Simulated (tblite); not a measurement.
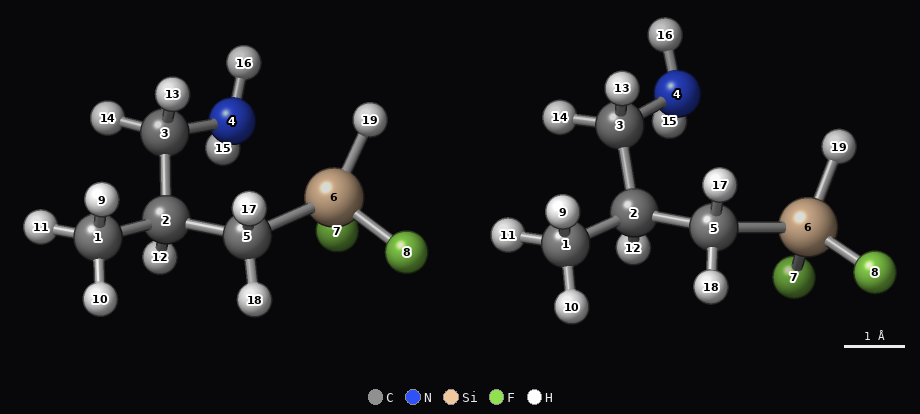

Two geometries of C4H11F2NSi, drawn at one scale. One is the start of a relaxation, the other its converged end. A ball-and-stick model, seen from a free direction.

Level of theory: GFN2-xTB geometry optimisation, gas phase in tblite. 

### Which one is relaxed?

The left one is the relaxed one. The energy falls by 0.362 eV in 109 geometry steps. The largest move after the best rigid fit is that of F7, 0.82 Å. Largest moves by element: F 0.82 Å, H 0.80 Å, Si 0.56 Å, N 0.52 Å, C 0.23 Å. Near-neighbour distances that change, for instance: N4–Si6 3.311 → 2.339 Å, Si6–H19 1.486 → 1.446 Å, C2–C5 1.555 → 1.525 Å, C5–Si6 1.875 → 1.896 Å. Among the angles between lasting bonds that change: F7–Si6–F8 108.3° → 96.3°, C5–Si6–H19 114.4° → 124.7°, F8–Si6–H19 107.5° → 99.2°. Among other motions, groups turn about C2–C5 by about 25°. The run took 0.8 s on 1 thread of Arm Neoverse V1 (shared host).
